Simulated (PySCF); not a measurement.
C6H4F3N: excited-state calculation

System: C6H4F3N, SMILES N#CC(F)=C1CC(F)(F)C1.
Method: TDA revPBE/6-31G, vertical, gas phase, core orbitals frozen in the response (PySCF 2.14.0).

Some settings of this run were made unusual or wrong on purpose. The geometry comes from this level: GFN2-xTB.

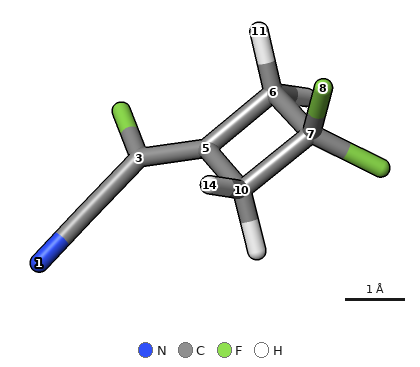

Fig. 1: The input geometry (stick view, seen at a tilt; atoms are numbered from 1 in the order of the input). Bond lengths as drawn: C–C 1.33 to 1.54 Å, C–F 1.35 Å, C–H 1.09 Å and C–N 1.14 Å.

## Input
```
{"job": {"kind": "uv", "xc": "revPBE", "basis": "6-31G", "nstates": 1, "ntriplets": 2, "tda": true, "scf": {"guess": "random", "max_cycle": 51}}, "charge": 0, "multiplicity": 1}
N      3.360010    -1.283120    -0.979108
C      2.629725    -0.677110    -0.338498
C      1.707883     0.063656     0.441597
F      2.234674     0.762870     1.468459
C      0.399530     0.089609     0.199730
C     -0.760365     0.779959     0.860413
C     -1.672633     0.125806    -0.189099
F     -2.337456     0.989481    -0.990514
F     -2.612324    -0.710514     0.309010
C     -0.463314    -0.566701    -0.839988
H     -0.741196     1.868286     0.815611
H     -0.966069     0.468272     1.883860
H     -0.503232    -1.654153    -0.796525
H     -0.275910    -0.256814    -1.867115
```

The first line tells a small driver script what to run in PySCF; the rest is the geometry in Å.

Hardware: 1 CPU thread, shared host.

Launched with:
```bash
OMP_NUM_THREADS=1 python <driver script> task.json out
```

## Output
```
start from random orthonormal orbitals
final grid: 134544 points
cycle   1  E = -542.9834658889  dE = -2.402e+02  |g| = 9.450e+00  |ddm| = 8.316e+02
cycle   2  E = -463.9345305910  dE =  7.905e+01  |g| = 1.049e+01  |ddm| = 1.730e+02
cycle   3  E = -547.4049025264  dE = -8.347e+01  |g| = 8.726e+00  |ddm| = 1.695e+02
cycle   4  E = -579.8772973035  dE = -3.247e+01  |g| = 3.827e+00  |ddm| = 3.217e+01
cycle   5  E = -532.6483970851  dE =  4.723e+01  |g| = 8.438e+00  |ddm| = 2.082e+01
cycle   6  E = -583.6129822925  dE = -5.096e+01  |g| = 2.249e+00  |ddm| = 2.034e+01
cycle   7  E = -578.6158717054  dE =  4.997e+00  |g| = 3.979e+00  |ddm| = 6.686e+00
cycle   8  E = -584.2731445172  dE = -5.657e+00  |g| = 1.656e+00  |ddm| = 6.114e+00
cycle   9  E = -584.5840498855  dE = -3.109e-01  |g| = 1.285e+00  |ddm| = 1.592e+00
cycle  10  E = -584.8843492408  dE = -3.003e-01  |g| = 3.973e-01  |ddm| = 1.149e+00
cycle  11  E = -584.9125627340  dE = -2.821e-02  |g| = 2.944e-01  |ddm| = 1.216e+00
cycle  12  E = -584.9278466170  dE = -1.528e-02  |g| = 1.189e-01  |ddm| = 4.697e-01
cycle  13  E = -584.9317741495  dE = -3.928e-03  |g| = 3.553e-02  |ddm| = 1.826e-01
cycle  14  E = -584.9320563465  dE = -2.822e-04  |g| = 1.372e-02  |ddm| = 6.188e-02
cycle  15  E = -584.9320964400  dE = -4.009e-05  |g| = 5.116e-03  |ddm| = 1.943e-02
cycle  16  E = -584.9321017220  dE = -5.282e-06  |g| = 2.254e-03  |ddm| = 9.631e-03
cycle  17  E = -584.9321029290  dE = -1.207e-06  |g| = 7.882e-04  |ddm| = 3.369e-03
cycle  18  E = -584.9321030980  dE = -1.690e-07  |g| = 8.758e-05  |ddm| = 1.108e-03
cycle  19  E = -584.9321030989  dE = -9.759e-10  |g| = 4.804e-05  |ddm| = 1.424e-04
cycle  20  E = -584.9321030995  dE = -5.280e-10  |g| = 1.349e-05  |ddm| = 7.289e-05
converged SCF energy = -584.9321030995

Static polarisability (au): isotropic 63.587, principal 39.814 58.136 92.810

Singlet excitations
state   eV       nm        f      main configurations
  1   5.4585    227.1   0.00000   H-1->L 0.99

Triplet excitations (Tamm-Dancoff, eV): 3.5348 5.2991
```

## What the run reported

- outcome: converged
- total energy: −584.932103 hartree
- HOMO: −6.64 eV
- LUMO: −2.37 eV
- dipole moment: 2.00 D
- mean polarisability: 63.59 a.u.
- lowest singlet excitation: 5.46 eV
- wall time: 21 s
- peak memory: 0.49 GiB

Some settings of this run were drawn to be unusual or wrong. It converged; results that depend on the unusual settings are not reference values.

Hardware: one thread of Arm Neoverse V2. The machine was shared with other jobs.
